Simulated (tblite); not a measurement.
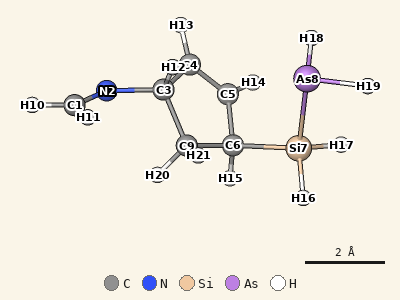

Starting structure of C₆H₁₂AsNSi. A ball-and-stick model, seen from a free direction.

These are results of tblite 0.8.0, GFN2-xTB geometry optimisation, gas phase, not measurements.

```xyz
21

C    -3.4302   -0.9163   -0.0414
N    -2.6927    0.1301   -0.1535
C    -1.2731    0.0957    0.2044
C    -0.7252    1.4841    0.1458
C     0.3521    1.5557   -0.6000
C     0.7048    0.2519   -1.2281
Si    2.3677   -0.3350   -0.5636
As    2.2727   -0.5601    1.7535
C    -0.4467   -0.6803   -0.8358
H    -4.4909   -0.8486   -0.3064
H    -3.0442   -1.8627    0.3118
H    -1.1401   -0.3195    1.2250
H    -1.1275    2.3173    0.7258
H     0.9253    2.4719   -0.7446
H     0.7724    0.3711   -2.3271
H     2.6970   -1.6357   -1.1508
H     3.4077    0.6451   -0.9039
H     2.2032    0.9789    1.9510
H     3.8247   -0.5923    1.8735
H    -1.0534   -0.8930   -1.7381
H    -0.1127   -1.6413   -0.4116
```

**Where does the relaxation end?**

H11 moves most after the best rigid fit: 1.42 Å. Largest moves by element: H 1.42 Å, C 0.66 Å, As 0.60 Å, N 0.41 Å, Si 0.14 Å. Among the contacts that change: As8–H19 1.557 → 1.501 Å, As8–H18 1.553 → 1.498 Å, N2–C3 1.464 → 1.425 Å, C6–Si7 1.884 → 1.922 Å. Bond angles that change, for instance: As8–Si7–H17 108.9° → 116.8°, H18–As8–H19 93.2° → 89.7°, C5–C4–H13 124.2° → 127.5°. Among other motions, torsion angles change about N2–C3 by about 55°. The energy falls by 8.42 kcal/mol in 149 geometry steps. Cost: 2.6 s on 1 thread of Arm Neoverse N1, on a shared host.

Final geometry:

```xyz
21

C    -3.2653   -0.7648    0.5756
N    -2.5377   -0.2245   -0.2843
C    -1.1395   -0.0659   -0.0600
C    -0.7355    1.3878   -0.0544
C     0.3336    1.5956   -0.8075
C     0.8494    0.3407   -1.4185
Si    2.4064   -0.2551   -0.4618
As    1.7619   -0.8596    1.6813
C    -0.3233   -0.6327   -1.2365
H    -4.3221   -0.8608    0.3744
H    -2.8988   -1.1563    1.5343
H    -0.8312   -0.5372    0.9077
H    -1.2860    2.1155    0.5159
H     0.8291    2.5415   -0.9515
H     1.0990    0.4800   -2.4716
H     2.9318   -1.4220   -1.1971
H     3.4193    0.8080   -0.5753
H     1.5066    0.5605    2.0834
H     3.1645   -0.7461    2.2024
H    -0.9649   -0.6262   -2.1201
H    -0.0063   -1.6615   -1.0505
```

The end point in the same view:

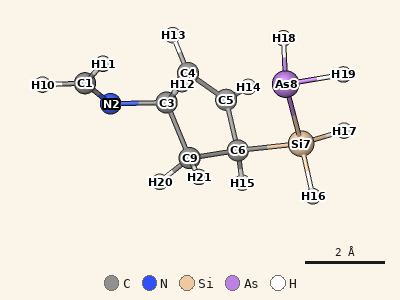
